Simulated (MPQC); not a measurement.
**C5H10 (3-methyl-1-butene): a first try and a second**

Aim: a single-point energy of C5H10 (3-methyl-1-butene) at PBE/def2-SVP.

The calculation is run with MPQC 2.3.1.

1 further run of the same task is left out (it didn't finish).

## (1) The system as given

C5H10: 15 atoms, total charge 0, spin state singlet. SMILES: `C=CC(C)C`. The shape is that of a PBE0-D4/def2-TZVP optimisation. This is one conformer, not always the lowest.

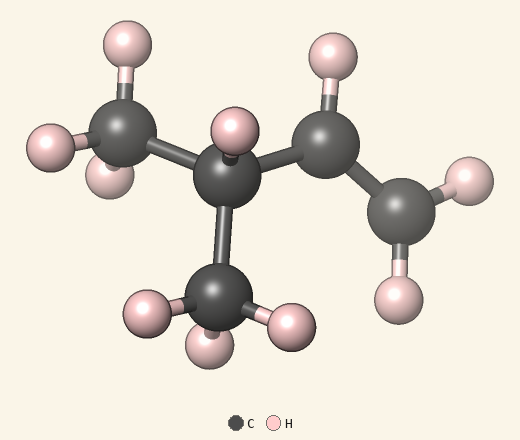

Viewed from a chosen angle; carbon dark grey, hydrogen pink.

## (2) Try one

run.in

```
% emacs should use -*- KeyVal -*- mode
molecule<Molecule>: (
  symmetry = c1
  unit = bohr
  { atoms geometry } = {
    C  [ -3.11918194   1.15556753   2.13784716 ]
    C  [ -1.04010526  -0.24131803   2.08380100 ]
    C  [ 1.08054540  -0.06746322   0.21467289 ]
    C  [ 1.49212775  -2.63333335  -1.04407368 ]
    C  [ 0.73963881   2.00235380  -1.74270543 ]
    H  [ -4.55291715   0.86114819   3.57025957 ]
    H  [ -3.47482840   2.63938048   0.77006340 ]
    H  [ -0.80672408  -1.70547783   3.51205600 ]
    H  [ 2.79717261   0.35753618   1.30655664 ]
    H  [ 1.78427941  -4.12224857   0.35678029 ]
    H  [ 3.14393735  -2.59024760  -2.28278916 ]
    H  [ -0.15212295  -3.15149626  -2.18338956 ]
    H  [ 0.52987921   3.85768691  -0.86284895 ]
    H  [ -0.93390265   1.65388830  -2.90488700 ]
    H  [ 2.37255115   2.07813182  -3.00296378 ]
  }
)
basis<GaussianBasisSet>: (
  name = "def2-SVP"
  molecule = $:molecule
  basisdir = "."
  puream = yes
)
mpqc: (
  checkpoint = no
  savestate = no
  restart = no
  do_energy = yes
  do_gradient = no
  optimize = no
  mole<CLKS>: (
    molecule = $:molecule
    basis = $:basis
    total_charge = 0
    memory = 1000000000
    print_evals = yes
    print_npa = yes
    maxiter = 97
    functional<StdDenFunctional>: ( name = "PBE" )
    integrator<RadialAngularIntegrator>: ( grid = coarse )
    guess_wavefunction<CLHF>: (
      molecule = $:molecule
      total_charge = 0
      memory = 1000000000
      value_accuracy = 1e-3
      basis<GaussianBasisSet>: (
        name = "STO-3G"
        molecule = $:molecule
      )
    )
  )
```

On the command line:

```
$ mpqc -o run.out run.in
```

The log of the run:

```text
IPV2::error: syntax error
error occurred at line number 57 (roughly)
in file "<string>"
```

Wall time 0.06 s (1 thread of Arm Neoverse V1, shared host).

## (3) Reading the log

The program refused the input.

The telling line is `error occurred at line number 57`. Cause: unbalanced parenthesis.

## (4) The mended input

run.in

```
% C5H10
molecule<Molecule>: (
  symmetry = c1
  unit = bohr
  { atoms geometry } = {
    C  [ -3.11918194     1.15556753     2.13784716 ]
    C  [ -1.04010526    -0.24131803     2.08380100 ]
    C  [ 1.08054540    -0.06746322     0.21467289 ]
    C  [ 1.49212775    -2.63333335    -1.04407368 ]
    C  [ 0.73963881     2.00235380    -1.74270543 ]
    H  [ -4.55291715     0.86114819     3.57025957 ]
    H  [ -3.47482840     2.63938048     0.77006340 ]
    H  [ -0.80672408    -1.70547783     3.51205600 ]
    H  [ 2.79717261     0.35753618     1.30655664 ]
    H  [ 1.78427941    -4.12224857     0.35678029 ]
    H  [ 3.14393735    -2.59024760    -2.28278916 ]
    H  [ -0.15212295    -3.15149626    -2.18338956 ]
    H  [ 0.52987921     3.85768691    -0.86284895 ]
    H  [ -0.93390265     1.65388830    -2.90488700 ]
    H  [ 2.37255115     2.07813182    -3.00296378 ]
  }
)
basis<GaussianBasisSet>: (
  name = "def2-SVP"
  molecule = $:molecule
  basisdir = "."
  puream = yes
)
mpqc: (
  checkpoint = no
  savestate = no
  restart = no
  do_energy = yes
  do_gradient = no
  optimize = no
  mole<CLKS>: (
    molecule = $:molecule
    basis = $:basis
    total_charge = 0
    memory = 1000000000
    print_evals = yes
    print_npa = yes
    maxiter = 100
    functional<StdDenFunctional>: ( name = "PBE" )
    integrator<RadialAngularIntegrator>: ( grid = coarse )
    guess_wavefunction<CLHF>: (
      molecule = $:molecule
      total_charge = 0
      memory = 1000000000
      value_accuracy = 1e-3
      basis<GaussianBasisSet>: (
        name = "STO-3G"
        molecule = $:molecule
      )
    )
  )
)
```

The basis set def2-SVP is read from a file made from the Basis Set Exchange's data (not shown).

On the command line:

```
$ mpqc run.in > run.out
```

The log of the run:

```text
MPQC: Massively Parallel Quantum Chemistry
[...]
      CLSCF::init: total charge = 0
[...]
      nbasis = 35
[...]
      iter     1 energy = -192.1834740663 delta = 2.58099e-01
[...]
  Integrated electron density error = 0.000127962866
  iter     1 energy = -195.9376791806 delta = 6.77585e-02
  Integrated electron density error = 0.000102038451
  iter     2 energy = -196.0982028138 delta = 1.57746e-02
[...]
  Integrated electron density error = 0.000101556498
  iter     6 energy = -196.1007876229 delta = 2.07672e-04
  Integrated electron density error = 0.000101507002
  iter     7 energy = -196.1007895185 delta = 3.56932e-05
  Integrated electron density error = 0.000101527147
  iter     8 energy = -196.1007897228 delta = 1.15490e-05
  Integrated electron density error = 0.000101526837
  iter     9 energy = -196.1007897410 delta = 3.75943e-06
[...]
  LUMO is    21   A =  -0.013938
  total scf energy = -196.1007897410
Value of the MolecularEnergy: -196.1007897410
[...]
        symmetry = c1
[...]
```

It took 66 s on 1 thread of Arm Neoverse V1, shared host; peak memory 0.52 GiB.

## (5) Results

Level: PBE/def2-SVP.

| quantity | value |
| --- | --- |
| total energy | -196.10079 Eh |
| HOMO energy | -6.13 eV |
| LUMO energy | -0.38 eV |
| HOMO–LUMO gap | 5.75 eV |
